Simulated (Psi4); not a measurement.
**Interaction calculation of B2H10S2 (part 1 of 2)**

B2H10S2, SMILES [BH3-][SH2+].[BH3-][SH2+], computed with SAPT0/def2-SVPD, RHF (Psi4 1.11).

The geometry comes from this level: GFN2-xTB.

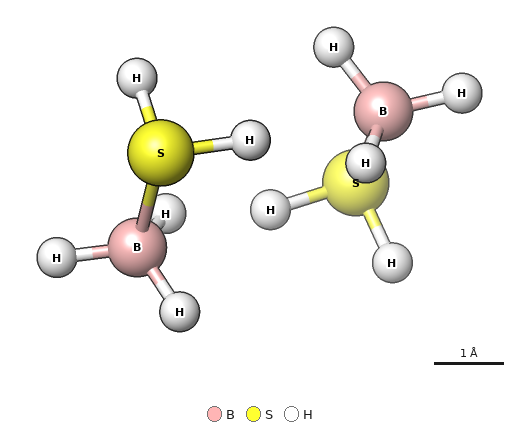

Figure 1. The structure (ball-and-stick view, seen at an oblique angle).

**Input file (calc.py)**
```python
import psi4

psi4.set_memory(1600000000)
psi4.set_num_threads(1)
psi4.set_output_file('output.dat', False)

molecule = psi4.geometry("""
0 1
B      0.437140    -1.248750    -1.631730
S      2.026770    -0.980940    -0.427280
H      0.455690    -0.297370    -2.333290
H     -0.504480    -1.283680    -0.891210
H      0.648880    -2.271280    -2.179340
H      1.541920     0.083420     0.238960
H      1.674220    -1.815480     0.554060
--
0 1
B     -0.330730     1.293840     1.532060
S     -2.073790     0.802540     0.654380
H     -0.588230     2.237190     2.191890
H      0.407820     1.525320     0.622680
H     -0.052940     0.323830     2.155310
H     -2.087720     1.746500    -0.289460
H     -1.554550    -0.115150    -0.197020
symmetry c1
no_reorient
no_com
""")

psi4.set_options({
    'basis': 'def2-SVPD',
    'reference': 'rhf',
    'scf_type': 'df',
    'freeze_core': 'true',
})

E, wfn = psi4.energy("sapt0", return_wfn=True)
print(f'total energy {E:.8f} hartree = {E * 27.211386:.5f} eV')
```

Run as:
```bash
python calc.py
```

**Log**
```
Psi4 1.11 release

   => Loading Basis Set <=

    Name: DEF2-SVPD
    Role: ORBITAL
    Keyword: BASIS

   => Loading Basis Set <=

    Name: DEF2-SVPD
    Role: ORBITAL
    Keyword: BASIS

  //>>>>>>>>>>>>>>>>>>>>>>>>>>>>>>>>>>>//
  //              Dimer HF             //
  //<<<<<<<<<<<<<<<<<<<<<<<<<<<<<<<<<<<//

   => Loading Basis Set <=

    Name: DEF2-SVPD
    Role: ORBITAL
    Keyword: BASIS

         ---------------------------------------------------------
                                   SCF
                              RHF Reference
                        1 Threads,   1525 MiB Core
         ---------------------------------------------------------

  ==> Geometry <==

    Molecular point group: c1
    Full point group: C1

    Geometry (in Angstrom), charge = 0, multiplicity = 1:

       Center              X                  Y                   Z               Mass
    ------------   -----------------  -----------------  -----------------  -----------------
         B            0.437140000000    -1.248750000000    -1.631730000000    11.009305360000
         S            2.026770000000    -0.980940000000    -0.427280000000    31.972071174400
         H            0.455690000000    -0.297370000000    -2.333290000000     1.007825032230
         H           -0.504480000000    -1.283680000000    -0.891210000000     1.007825032230
         H            0.648880000000    -2.271280000000    -2.179340000000     1.007825032230
         H            1.541920000000     0.083420000000     0.238960000000     1.007825032230
         H            1.674220000000    -1.815480000000     0.554060000000     1.007825032230
         B           -0.330730000000     1.293840000000     1.532060000000    11.009305360000
         S           -2.073790000000     0.802540000000     0.654380000000    31.972071174400
         H           -0.588230000000     2.237190000000     2.191890000000     1.007825032230
         H            0.407820000000     1.525320000000     0.622680000000     1.007825032230
         H           -0.052940000000     0.323830000000     2.155310000000     1.007825032230
         H           -2.087720000000     1.746500000000    -0.289460000000     1.007825032230
         H           -1.554550000000    -0.115150000000    -0.197020000000     1.007825032230

  Running in c1 symmetry.

  Rotational constants: A =      0.19554  B =      0.04090  C =      0.03507 [cm^-1]
  Rotational constants: A =   5862.00603  B =   1226.07238  C =   1051.23990 [MHz]
  Nuclear repulsion =  195.520412976921563

  Charge       = 0
  Multiplicity = 1
  Electrons    = 52
  Nalpha       = 26
  Nbeta        = 26

  ==> Algorithm <==

  SCF Algorithm Type is DF.
  DIIS enabled.
  MOM disabled.
  Fractional occupation disabled.
  Guess Type is SAD.
  Energy threshold   = 1.00e-08
  Density threshold  = 1.00e-08
  Integral threshold = 1.00e-12

  ==> Primary Basis <==

  Basis Set: DEF2-SVPD
    Blend: DEF2-SVPD
    Number of shells: 78
    Number of basis functions: 174
    Number of Cartesian functions: 182
    Spherical Harmonics?: true
    Max angular momentum: 2

   => Loading Basis Set <=

    Name: (DEF2-SVPD AUX)
    Role: JKFIT
    Keyword: DF_BASIS_SCF

  ==> Integral Setup <==

  DFHelper Memory: AOs need 0.138 GiB; user supplied 1.118 GiB.
  SCF_SUBTYPE=INCORE selected. In-core MEM_DF algorithm will be used.
  Using in-core AOs.

  ==> MemDFJK: Density-Fitted J/K Matrices <==

    J tasked:                   Yes
    K tasked:                   Yes
    wK tasked:                   No
    Memory [MiB]:              1144
    Algorithm:                 Core
    Schwarz Cutoff:           1E-12
    Mask sparsity (%):       2.1932
    Fitting Condition:        1E-10

   => Auxiliary Basis Set <=

  Basis Set: (DEF2-SVPD AUX)
    Blend: DEF2-UNIVERSAL-JKFIT
    Number of shells: 186
    Number of basis functions: 586
    Number of Cartesian functions: 688
    Spherical Harmonics?: true
    Max angular momentum: 4

  Minimum eigenvalue in the overlap matrix is 2.2750459481E-04.
  Reciprocal condition number of the overlap matrix is 2.2613363190E-05.
    Using symmetric orthogonalization.

  ==> Pre-Iterations <==

  SCF Guess: Superposition of Atomic Densities via on-the-fly atomic UHF (no occupation information).

   -------------------------
    Irrep   Nso     Nmo
   -------------------------
     A        174     174
   -------------------------
    Total     174     174
   -------------------------

  ==> Iterations <==

                           Total Energy        Delta E     RMS |[F,P]|

   @DF-RHF iter SAD:  -849.25552845992286   -8.49256e+02   0.00000e+00
   @DF-RHF iter   1:  -849.76275384392557   -5.07225e-01   2.17462e-03 ADIIS/DIIS
   @DF-RHF iter   2:  -849.88122445149816   -1.18471e-01   7.31784e-04 ADIIS/DIIS
   @DF-RHF iter   3:  -849.89460619002386   -1.33817e-02   2.09897e-04 ADIIS/DIIS
   @DF-RHF iter   4:  -849.89664110889532   -2.03492e-03   4.98596e-05 DIIS
   @DF-RHF iter   5:  -849.89676971243648   -1.28604e-04   1.31126e-05 DIIS
   @DF-RHF iter   6:  -849.89677833024371   -8.61781e-06   3.21163e-06 DIIS
   @DF-RHF iter   7:  -849.89677889936149   -5.69118e-07   9.43371e-07 DIIS
   @DF-RHF iter   8:  -849.89677894828276   -4.89213e-08   2.54119e-07 DIIS
   @DF-RHF iter   9:  -849.89677895206898   -3.78623e-09   6.15706e-08 DIIS
   @DF-RHF iter  10:  -849.89677895228112   -2.12140e-10   1.39879e-08 DIIS
   @DF-RHF iter  11:  -849.89677895229443   -1.33014e-11   3.03760e-09 DIIS
  Energy and wave function converged.

  ==> Post-Iterations <==

    Orbital Energies [Eh]
    ---------------------

    Doubly Occupied:

       1A    -91.998774     2A    -91.997429     3A     -9.029328
       4A     -9.028074     5A     -7.563862     6A     -7.562835
       7A     -6.717146     8A     -6.716309     9A     -6.715897
      10A     -6.715081    11A     -6.714838    12A     -6.713590
      13A     -1.048953    14A     -1.045227    15A     -0.710003
      16A     -0.701387    17A     -0.640084    18A     -0.637515
      19A     -0.574806    20A     -0.542097    21A     -0.462754
      22A     -0.461227    23A     -0.458248    24A     -0.453546
      25A     -0.445048    26A     -0.425766

    Virtual:

      27A      0.063222    28A      0.067811    29A      0.083221
      30A      0.089939    31A      0.092304    32A      0.098480
      33A      0.103688    34A      0.114937    35A      0.116871
      36A      0.134909    37A      0.151023    38A      0.154862
      39A      0.167963    40A      0.191104    41A      0.194614
      42A      0.203313    43A      0.208488    44A      0.225112
      45A      0.228126    46A      0.232444    47A      0.240077
      48A      0.251234    49A      0.259868    50A      0.263658
      51A      0.281330    52A      0.295648    53A      0.308186
      54A      0.320100    55A      0.321947    56A      0.326860
      57A      0.331106    58A      0.334534    59A      0.345531
      60A      0.356560    61A      0.362707    62A      0.376155
      63A      0.378834    64A      0.387593    65A      0.396292
      66A      0.407306    67A      0.409800    68A      0.418993
      69A      0.424016    70A      0.433360    71A      0.441380
      72A      0.451136    73A      0.453765    74A      0.455772
      75A      0.462370    76A      0.475754    77A      0.485602
      78A      0.488031    79A      0.499701    80A      0.508497
      81A      0.517796    82A      0.529751    83A      0.536074
      84A      0.549246    85A      0.552706    86A      0.568337
      87A      0.579805    88A      0.597544    89A      0.606288
      90A      0.616125    91A      0.624845    92A      0.641593
      93A      0.655972    94A      0.664659    95A      0.682699
      96A      0.701288    97A      0.742803    98A      0.755533
      99A      0.798870   100A      0.808588   101A      0.827069
     102A      0.852804   103A      0.881815   104A      0.891237
     105A      0.922094   106A      0.926448   107A      0.974927
     108A      0.996847   109A      1.007317   110A      1.015600
     111A      1.037390   112A      1.040572   113A      1.049329
     114A      1.061229   115A      1.085843   116A      1.100956
     117A      1.118046   118A      1.139461   119A      1.198374
     120A      1.231267   121A      1.238174   122A      1.253976
     123A      1.269873   124A      1.282505   125A      1.309276
     126A      1.369678   127A      1.382469   128A      1.392837
     129A      1.438733   130A      1.466656   131A      1.488983
     132A      1.512943   133A      1.550632   134A      1.572637
     135A      1.582486   136A      1.618272   137A      1.651646
     138A      1.658872   139A      1.826802   140A      1.845015
     141A      1.864890   142A      1.873919   143A      1.892962
     144A      1.919598   145A      1.946866   146A      1.954980
     147A      1.972253   148A      1.996286   149A      2.005992
     150A      2.012117   151A      2.091887   152A      2.111708
     153A      2.128199   154A      2.179138   155A      2.233211
     156A      2.258790   157A      2.267737   158A      2.280444
     159A      2.290938   160A      2.308092   161A      2.502454
     162A      2.555896   163A      2.557629   164A      2.588403
     165A      2.610673   166A      2.630726   167A      2.651729
     168A      2.705592   169A      2.950145   170A      2.974046
     171A      3.009739   172A      3.011769   173A      3.047296
     174A      3.057782

    Final Occupation by Irrep:
              A
    DOCC [    26 ]
    NA   [    26 ]
    NB   [    26 ]

  @DF-RHF Final Energy:  -849.89677895229443

   => Energetics <=

    Nuclear Repulsion Energy =            195.5204129769215626
    One-Electron Energy =               -1558.6747302020630741
    Two-Electron Energy =                 513.2575382728471141
    Total Energy =                       -849.8967789522944258

Computation Completed

Properties will be evaluated at   0.000000,   0.000000,   0.000000 [a0]

Properties computed using the SCF density matrix

 Multipole Moments:

 ------------------------------------------------------------------------------------
     Multipole            Electronic (a.u.)      Nuclear  (a.u.)        Total (a.u.)
 ------------------------------------------------------------------------------------

 L = 1.  Multiply by 2.5417464519 to convert [e a0] to [Debye]
 Dipole X            :          0.3465960           -0.5284808           -0.1818848
 Dipole Y            :          4.6555073           -4.7160950           -0.0605877
 Dipole Z            :         -5.5258837            5.6839749            0.1580912
 Magnitude           :                                                    0.2484870

 ------------------------------------------------------------------------------------

	total time  =          3 seconds =       0.05 minutes

  //>>>>>>>>>>>>>>>>>>>>>>>>>>>>>>>>>>>//
  //            Monomer A HF           //
  //<<<<<<<<<<<<<<<<<<<<<<<<<<<<<<<<<<<//

  ==> Geometry <==

    Molecular point group: c1
    Full point group: C1

    Geometry (in Angstrom), charge = 0, multiplicity = 1:

       Center              X                  Y                   Z               Mass
    ------------   -----------------  -----------------  -----------------  -----------------
         B            0.437140000000    -1.248750000000    -1.631730000000    11.009305360000
         S            2.026770000000    -0.980940000000    -0.427280000000    31.972071174400
         H            0.455690000000    -0.297370000000    -2.333290000000     1.007825032230
         H           -0.504480000000    -1.283680000000    -0.891210000000     1.007825032230
         H            0.648880000000    -2.271280000000    -2.179340000000     1.007825032230
         H            1.541920000000     0.083420000000     0.238960000000     1.007825032230
         H            1.674220000000    -1.815480000000     0.554060000000     1.007825032230
      Gh(B)          -0.330730000000     1.293840000000     1.532060000000    11.009305360000
      Gh(S)          -2.073790000000     0.802540000000     0.654380000000    31.972071174400
      Gh(H)          -0.588230000000     2.237190000000     2.191890000000     1.007825032230
      Gh(H)           0.407820000000     1.525320000000     0.622680000000     1.007825032230
      Gh(H)          -0.052940000000     0.323830000000     2.155310000000     1.007825032230
      Gh(H)          -2.087720000000     1.746500000000    -0.289460000000     1.007825032230
      Gh(H)          -1.554550000000    -0.115150000000    -0.197020000000     1.007825032230

  Running in c1 symmetry.

  Rotational constants: A =      0.19554  B =      0.04090  C =      0.03507 [cm^-1]
  Rotational constants: A =   5862.00603  B =   1226.07238  C =   1051.23990 [MHz]
  Nuclear repulsion =   54.417316264817728

  Charge       = 0
  Multiplicity = 1
  Electrons    = 26
  Nalpha       = 13
  Nbeta        = 13

  ==> Iterations <==

                           Total Energy        Delta E     RMS |[F,P]|

   @DF-RHF iter SAD:  -424.54719285980769   -4.24547e+02   0.00000e+00
   @DF-RHF iter   1:  -424.86863902899387   -3.21446e-01   1.64284e-03 ADIIS/DIIS
   @DF-RHF iter   2:  -424.93711090631086   -6.84719e-02   5.62343e-04 ADIIS/DIIS
   @DF-RHF iter   3:  -424.94465806527012   -7.54716e-03   1.49299e-04 ADIIS/DIIS
   @DF-RHF iter   4:  -424.94569257229102   -1.03451e-03   3.48207e-05 DIIS
   @DF-RHF iter   5:  -424.94575334538445   -6.07731e-05   7.49293e-06 DIIS
   @DF-RHF iter   6:  -424.94575602162297   -2.67624e-06   1.49388e-06 DIIS
   @DF-RHF iter   7:  -424.94575612834478   -1.06722e-07   3.69200e-07 DIIS
   @DF-RHF iter   8:  -424.94575613577166   -7.42688e-09   1.00599e-07 DIIS
   @DF-RHF iter   9:  -424.94575613643434   -6.62681e-10   2.55920e-08 DIIS
   @DF-RHF iter  10:  -424.94575613647021   -3.58682e-11   6.39662e-09 DIIS
  Energy and wave function converged.

  ==> Post-Iterations <==

    Final Occupation by Irrep:
              A
    DOCC [    13 ]
    NA   [    13 ]
    NB   [    13 ]

  @DF-RHF Final Energy:  -424.94575613647021

   => Energetics <=

    Nuclear Repulsion Energy =             54.4173162648177282
    One-Electron Energy =                -692.6134612144885523
    Two-Electron Energy =                 213.2503888132006580
    Total Energy =                       -424.9457561364702087

Computation Completed

Properties will be evaluated at   0.000000,   0.000000,   0.000000 [a0]

Properties computed using the SCF density matrix
```

The Psi4 run behind this (14 atoms in its input) took 16 s of wall time on one thread of AMD EPYC 7R43 (Zen 3). The host was shared with other jobs, which can slow a run.
